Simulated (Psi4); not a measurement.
## Single-point calculation of CHBrCl

- system: CHBrCl, multiplicity 2, SMILES Cl[CH]Br
- method: MP2/def2-TZVPP, UHF (Psi4 1.11)

The geometry comes from this level: PBE0-D4/def2-TZVP.

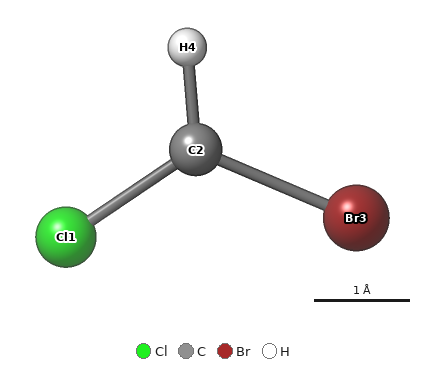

Fig. 1: The input geometry (ball-and-stick view, seen on its broad side; atoms are numbered from 1 in the order of the input). Bond lengths as drawn: Br–C 1.85 Å, C–Cl 1.69 Å and C–H 1.08 Å.

**Input file (chbrcl.inp)**
```
memory 1.6 GB

molecule {
  0 2
  Cl    -1.472700     0.199000    -0.654200
  C      0.039000     0.183700     0.093200
  Br     0.753200    -1.408900     0.710400
  H      0.735900     0.965900    -0.169800
  symmetry c1
}

set {
  basis                   def2-TZVPP
  reference               uhf
  scf_type                df
  num_frozen_docc         15
  scf_initial_accelerator none
}

result, w = energy("mp2", return_wfn=True)
print_variables()
```

Launched with:
```bash
psi4 chbrcl.inp chbrcl.out -n 1
```

**Output**
```
Psi4 1.11 release

   => Loading Basis Set <=

    Name: DEF2-TZVPP
    Role: ORBITAL
    Keyword: BASIS

         ---------------------------------------------------------
                                   SCF
                              UHF Reference
                        1 Threads,   1525 MiB Core
         ---------------------------------------------------------

  ==> Geometry <==

    Molecular point group: c1
    Full point group: C1

    Geometry (in Angstrom), charge = 0, multiplicity = 2:

       Center              X                  Y                   Z               Mass
    ------------   -----------------  -----------------  -----------------  -----------------
         CL          -1.544825141828     0.995338498499    -0.923195868998    34.968852682000
         C           -0.033125141828     0.980038498499    -0.175795868998    12.000000000000
         BR           0.681074858172    -0.612561501501     0.441404131002    78.918337600000
         H            0.663774858172     1.762238498499    -0.438795868998     1.007825032230

  Running in c1 symmetry.

  Rotational constants: A =      1.46049  B =      0.07212  C =      0.06879 [cm^-1]
  Rotational constants: A =  43784.24220  B =   2161.96066  C =   2062.39043 [MHz]
  Nuclear repulsion =  208.736517038601932

  Charge       = 0
  Multiplicity = 2
  Electrons    = 59
  Nalpha       = 30
  Nbeta        = 29

  ==> Algorithm <==

  SCF Algorithm Type is DF.
  DIIS enabled.
  MOM disabled.
  Fractional occupation disabled.
  Guess Type is SAD.
  Energy threshold   = 1.00e-08
  Density threshold  = 1.00e-08
  Integral threshold = 1.00e-12

  ==> Primary Basis <==

  Basis Set: DEF2-TZVPP
    Blend: DEF2-TZVPP
    Number of shells: 47
    Number of basis functions: 135
    Number of Cartesian functions: 154
    Spherical Harmonics?: true
    Max angular momentum: 3

   => Loading Basis Set <=

    Name: (DEF2-TZVPP AUX)
    Role: JKFIT
    Keyword: DF_BASIS_SCF

  ==> Integral Setup <==

  DFHelper Memory: AOs need 0.071 GiB; user supplied 1.118 GiB.
  SCF_SUBTYPE=INCORE selected. In-core MEM_DF algorithm will be used.
  Using in-core AOs.

  ==> MemDFJK: Density-Fitted J/K Matrices <==

    J tasked:                   Yes
    K tasked:                   Yes
    wK tasked:                   No
    Memory [MiB]:              1144
    Algorithm:                 Core
    Schwarz Cutoff:           1E-12
    Mask sparsity (%):       3.0069
    Fitting Condition:        1E-10

   => Auxiliary Basis Set <=

  Basis Set: (DEF2-TZVPP AUX)
    Blend: DEF2-UNIVERSAL-JKFIT
    Number of shells: 129
    Number of basis functions: 487
    Number of Cartesian functions: 635
    Spherical Harmonics?: true
    Max angular momentum: 5

  Minimum eigenvalue in the overlap matrix is 6.8975079848E-04.
  Reciprocal condition number of the overlap matrix is 1.2256778262E-04.
    Using symmetric orthogonalization.

  ==> Pre-Iterations <==

  SCF Guess: Superposition of Atomic Densities via on-the-fly atomic UHF (no occupation information).

   -------------------------
    Irrep   Nso     Nmo
   -------------------------
     A        135     135
   -------------------------
    Total     135     135
   -------------------------

  ==> Iterations <==

                           Total Energy        Delta E     RMS |[F,P]|

   @DF-UHF iter SAD: -3068.44254710664018   -3.06844e+03   0.00000e+00
   @DF-UHF iter   1: -3070.11508963615825   -1.67254e+00   8.83055e-03 DIIS
   @DF-UHF iter   2: -3070.27339313555922   -1.58303e-01   4.85188e-03 DIIS
   @DF-UHF iter   3: -3070.33414484722880   -6.07517e-02   3.51101e-04 DIIS
   @DF-UHF iter   4: -3070.33706897405227   -2.92413e-03   1.92697e-04 DIIS
   @DF-UHF iter   5: -3070.33803322674066   -9.64253e-04   8.92267e-05 DIIS
   @DF-UHF iter   6: -3070.33833105383655   -2.97827e-04   3.90843e-05 DIIS
   @DF-UHF iter   7: -3070.33839708323512   -6.60294e-05   1.79240e-05 DIIS
   @DF-UHF iter   8: -3070.33841202030681   -1.49371e-05   7.27673e-06 DIIS
   @DF-UHF iter   9: -3070.33841455439097   -2.53408e-06   3.46169e-06 DIIS
   @DF-UHF iter  10: -3070.33841521696195   -6.62571e-07   1.33533e-06 DIIS
   @DF-UHF iter  11: -3070.33841531181224   -9.48503e-08   4.31273e-07 DIIS
   @DF-UHF iter  12: -3070.33841532102770   -9.21546e-09   1.82211e-07 DIIS
   @DF-UHF iter  13: -3070.33841532259748   -1.56979e-09   8.54808e-08 DIIS
   @DF-UHF iter  14: -3070.33841532295810   -3.60615e-10   3.49665e-08 DIIS
   @DF-UHF iter  15: -3070.33841532302904   -7.09406e-11   1.45642e-08 DIIS
   @DF-UHF iter  16: -3070.33841532303359   -4.54747e-12   6.47147e-09 DIIS
  Energy and wave function converged.

  ==> Post-Iterations <==

   @Spin Contamination Metric:   2.166950017E-02
   @S^2 Expected:                7.500000000E-01
   @S^2 Observed:                7.716695002E-01
   @S   Expected:                5.000000000E-01
   @S   Observed:                5.000000000E-01

    Orbital Energies [Eh]
    ---------------------

    Alpha Occupied:

       1A   -490.041973     2A   -104.862302     3A    -65.184322
       4A    -58.539235     5A    -58.538488     6A    -58.538038
       7A    -11.356716     8A    -10.590119     9A     -9.858057
      10A     -8.057729    11A     -8.055491    12A     -8.055292
      13A     -7.469286    14A     -7.464336    15A     -7.463064
      16A     -3.213012    17A     -3.209857    18A     -3.208797
      19A     -3.200788    20A     -3.200773    21A     -1.198018
      22A     -1.061219    23A     -0.866783    24A     -0.649149
      25A     -0.590882    26A     -0.586599    27A     -0.470126
      28A     -0.460534    29A     -0.429957    30A     -0.357986

    Alpha Virtual:

      31A      0.116154    32A      0.175841    33A      0.201687
      34A      0.242891    35A      0.295769    36A      0.318995
      37A      0.365085    38A      0.369063    39A      0.378920
      40A      0.389271    41A      0.426667    42A      0.434542
      43A      0.457838    44A      0.484698    45A      0.504627
      46A      0.513594    47A      0.549272    48A      0.592736
      49A      0.619954    50A      0.635500    51A      0.709086
      52A      0.757258    53A      0.821608    54A      0.874421
      55A      0.918228    56A      1.009880    57A      1.058153
      58A      1.114606    59A      1.141331    60A      1.215699
      61A      1.223639    62A      1.261816    63A      1.385938
      64A      1.490194    65A      1.580590    66A      1.596388
      67A      1.598678    68A      1.659374    69A      1.684416
      70A      1.703445    71A      1.741108    72A      1.798891
      73A      1.803598    74A      1.826740    75A      1.832750
      76A      1.876442    77A      1.887522    78A      1.973075
      79A      2.032900    80A      2.048576    81A      2.079771
      82A      2.085069    83A      2.090644    84A      2.113017
      85A      2.121181    86A      2.207575    87A      2.239107
      88A      2.377629    89A      2.391122    90A      2.418630
      91A      2.506799    92A      2.535595    93A      2.542167
      94A      2.606218    95A      2.652800    96A      2.698263
      97A      2.847597    98A      2.934182    99A      3.084515
     100A      3.178601   101A      3.280827   102A      3.319102
     103A      3.373272   104A      3.481783   105A      3.526033
     106A      3.612149   107A      3.662175   108A      3.769524
     109A      3.810922   110A      3.961944   111A      4.027757
     112A      4.104307   113A      4.190228   114A      4.310326
     115A      4.392492   116A      4.434292   117A      4.459373
     118A      4.573758   119A      4.699333   120A      4.946887
     121A      5.059094   122A      5.182502   123A      5.194695
     124A      5.601711   125A      8.218862   126A      8.642696
     127A      8.648473   128A      8.705225   129A      8.758040
     130A      8.872809   131A     11.481596   132A     11.520213
     133A     12.024221   134A     23.242065   135A     26.235347

    Beta Occupied:

       1A   -490.041934     2A   -104.861667     3A    -65.184203
       4A    -58.539842     5A    -58.538003     6A    -58.537594
       7A    -11.328434     8A    -10.589463     9A     -9.857901
      10A     -8.057981    11A     -8.054870    12A     -8.052499
      13A     -7.471223    14A     -7.462957    15A     -7.462063
      16A     -3.213343    17A     -3.209368    18A     -3.209298
      19A     -3.200067    20A     -3.200064    21A     -1.171902
      22A     -1.051652    23A     -0.808440    24A     -0.631294
      25A     -0.575535    26A     -0.504898    27A     -0.464009
      28A     -0.434174    29A     -0.429569

    Beta Virtual:

      30A      0.085037    31A      0.139687    32A      0.183797
      33A      0.214728    34A      0.246716    35A      0.302647
      36A      0.349897    37A      0.367083    38A      0.373992
      39A      0.384701    40A      0.416034    41A      0.433426
      42A      0.438269    43A      0.469936    44A      0.495659
      45A      0.507671    46A      0.538129    47A      0.564183
      48A      0.604353    49A      0.630090    50A      0.659726
      51A      0.720098    52A      0.761763    53A      0.830689
      54A      0.883891    55A      0.952665    56A      1.017306
      57A      1.087616    58A      1.122961    59A      1.175568
      60A      1.226472    61A      1.236631    62A      1.275383
      63A      1.389665    64A      1.500027    65A      1.584861
      66A      1.599416    67A      1.612441    68A      1.679972
      69A      1.704532    70A      1.732265    71A      1.773621
      72A      1.803104    73A      1.808352    74A      1.834705
      75A      1.838087    76A      1.882674    77A      1.887518
      78A      1.977873    79A      2.043473    80A      2.054274
      81A      2.082650    82A      2.090259    83A      2.102890
      84A      2.117585    85A      2.123937    86A      2.219840
      87A      2.241068    88A      2.383187    89A      2.396010
      90A      2.427153    91A      2.516406    92A      2.539522
      93A      2.547372    94A      2.614176    95A      2.665105
      96A      2.709005    97A      2.863286    98A      2.947304
      99A      3.103005   100A      3.199374   101A      3.319411
     102A      3.357464   103A      3.420723   104A      3.516645
     105A      3.552464   106A      3.620107   107A      3.674601
     108A      3.786954   109A      3.831970   110A      3.975422
     111A      4.039732   112A      4.110368   113A      4.191033
     114A      4.319366   115A      4.393160   116A      4.436061
     117A      4.460856   118A      4.575833   119A      4.699238
     120A      4.949349   121A      5.075262   122A      5.186102
     123A      5.200354   124A      5.607253   125A      8.219498
     126A      8.643862   127A      8.649594   128A      8.705902
     129A      8.757584   130A      8.872949   131A     11.486289
     132A     11.520668   133A     12.022663   134A     23.262035
     135A     26.236585

    Final Occupation by Irrep:
              A
    DOCC [    29 ]
    SOCC [     1 ]
    NA   [    30 ]
    NB   [    29 ]

  @DF-UHF Final Energy: -3070.33841532303359

   => Energetics <=

    Nuclear Repulsion Energy =            208.7365170386019315
    One-Electron Energy =               -4685.2266971881044810
    Two-Electron Energy =                1406.1517648264689342
    Total Energy =                      -3070.3384153230335869

  UHF NO Occupations:
  HONO-2 :   28  A 1.9973172
  HONO-1 :   29  A 1.9955251
  HONO-0 :   30  A 1.0000000
  LUNO+0 :   31  A 0.0044749
  LUNO+1 :   32  A 0.0026828
  LUNO+2 :   33  A 0.0016949
  LUNO+3 :   34  A 0.0011182

Computation Completed

Properties will be evaluated at   0.000000,   0.000000,   0.000000 [a0]

Properties computed using the SCF density matrix

 Multipole Moments:

 ------------------------------------------------------------------------------------
     Multipole            Electronic (a.u.)      Nuclear  (a.u.)        Total (a.u.)
 ------------------------------------------------------------------------------------

 L = 1.  Multiply by 2.5417464519 to convert [e a0] to [Debye]
 Dipole X            :          3.9609110           -3.7026979            0.2582130
 Dipole Y            :         -5.5739287            5.9026945            0.3287658
 Dipole Z            :          3.2051828           -3.2857732           -0.0805904
 Magnitude           :                                                    0.4257414

 ------------------------------------------------------------------------------------

	total time  =          3 seconds =       0.05 minutes

  //>>>>>>>>>>>>>>>>>>>>>>>>>>>>>>>>>>>//
  //               DFMP2               //
  //<<<<<<<<<<<<<<<<<<<<<<<<<<<<<<<<<<<//

   => Loading Basis Set <=

    Name: (DEF2-TZVPP AUX)
    Role: RIFIT
    Keyword: DF_BASIS_MP2

	 --------------------------------------------------------
	                          DF-MP2
	      2nd-Order Density-Fitted Moller-Plesset Theory
	              UMP2 Wavefunction,   1 Threads

	 --------------------------------------------------------

	 --------------------------------------------------------
	                 NBF =   135, NAUX =   388
	 --------------------------------------------------------
	   CLASS    FOCC     OCC    AOCC    AVIR     VIR    FVIR
	   ALPHA      15      30      15     105     105       0
	    BETA      15      29      14     106     106       0
	 --------------------------------------------------------

	-----------------------------------------------------------
	 ==================> DF-MP2 Energies <====================
	-----------------------------------------------------------
	 Reference Energy          =   -3070.3384153230335869 [Eh]
	 Singles Energy            =      -0.0000000000000000 [Eh]
	 Same-Spin Energy          =      -0.1687539740733608 [Eh]
	 Opposite-Spin Energy      =      -0.4367675605146316 [Eh]
	 Correlation Energy        =      -0.6055215345879924 [Eh]
	 Total Energy              =   -3070.9439368576217930 [Eh]
	-----------------------------------------------------------
	 ================> DF-SCS-MP2 Energies <==================
	-----------------------------------------------------------
	 SCS Same-Spin Scale       =       0.3333333333333333 [-]
	 SCS Opposite-Spin Scale   =       1.2000000000000000 [-]
	 SCS Same-Spin Energy      =      -0.0562513246911202 [Eh]
	 SCS Opposite-Spin Energy  =      -0.5241210726175579 [Eh]
	 SCS Correlation Energy    =      -0.5803723973086782 [Eh]
	 SCS Total Energy          =   -3070.9187877203421522 [Eh]
	-----------------------------------------------------------

	total time  =          0 seconds =       0.00 minutes

  Variable Map:
  ----------------------------------------------------------------------------
  "CURRENT CORRELATION ENERGY"           =>      -0.605521534588
  "CURRENT ENERGY"                       =>   -3070.943936857622
  "CURRENT REFERENCE ENERGY"             =>   -3070.338415323034
  "CUSTOM SCS-MP2 CORRELATION ENERGY"    =>      -0.580372397309
  "CUSTOM SCS-MP2 TOTAL ENERGY"          =>   -3070.918787720342
  "DD SOLVATION ENERGY"                  =>       0.000000000000
  "HF KINETIC ENERGY"                    =>    3070.324730411186
  "HF POTENTIAL ENERGY"                  =>   -6140.663145734220
  "HF TOTAL ENERGY"                      =>   -3070.338415323034
  "HF VIRIAL RATIO"                      =>       2.000004457155
  "MP2 CORRELATION ENERGY"               =>      -0.605521534588
  "MP2 DOUBLES ENERGY"                   =>      -0.605521534588
  "MP2 OPPOSITE-SPIN CORRELATION ENERGY" =>      -0.436767560515
  "MP2 SAME-SPIN CORRELATION ENERGY"     =>      -0.168753974073
  "MP2 SINGLES ENERGY"                   =>      -0.000000000000
  "MP2 TOTAL ENERGY"                     =>   -3070.943936857622
  "NUCLEAR REPULSION ENERGY"             =>     208.736517038602
  "ONE-ELECTRON ENERGY"                  =>   -4685.226697188104
  "PCM POLARIZATION ENERGY"              =>       0.000000000000
  "PE ENERGY"                            =>       0.000000000000
  "SCF ITERATION ENERGY"                 =>   -3070.338415323034
  "SCF ITERATIONS"                       =>      16.000000000000
  "SCF TOTAL ENERGY"                     =>   -3070.338415323034
  "SCS-MP2 CORRELATION ENERGY"           =>      -0.580372397309
  "SCS-MP2 TOTAL ENERGY"                 =>   -3070.918787720342
  "TWO-ELECTRON ENERGY"                  =>    1406.151764826469

  Array Variable Map:
  ----------------------------------------------------------------------------
  "CURRENT DIPOLE"                       =>       0.258213049154 ... -0.080590356230 1 by 3
  "SCF DIPOLE"                           =>       0.258213049154 ... -0.080590356230 1 by 3
  "SCF TOTAL ENERGIES"                   =>   -3068.442547106640 ... -3070.338415323034 1 by 17

    Psi4 run time: 0:00:02.78
```

**Results in brief**

```json
{"quantity": "outcome", "value": "converged"}
{"quantity": "total energy", "value": "−3070.943937 hartree"}
{"quantity": "SCF energy", "value": "−3070.338415 hartree"}
{"quantity": "MP2 energy", "value": "−3070.943937 hartree"}
{"quantity": "correlation energy", "value": "−0.605522 hartree"}
{"quantity": "basis functions", "value": "135"}
{"quantity": "⟨S²⟩", "value": "0.772"}
{"quantity": "hardware", "value": "1 thread of AMD EPYC (Zen 5), 64 GiB of memory available, shared host"}
{"quantity": "wall time", "value": "3.6 s"}
{"quantity": "peak memory", "value": "0.29 GiB"}
```
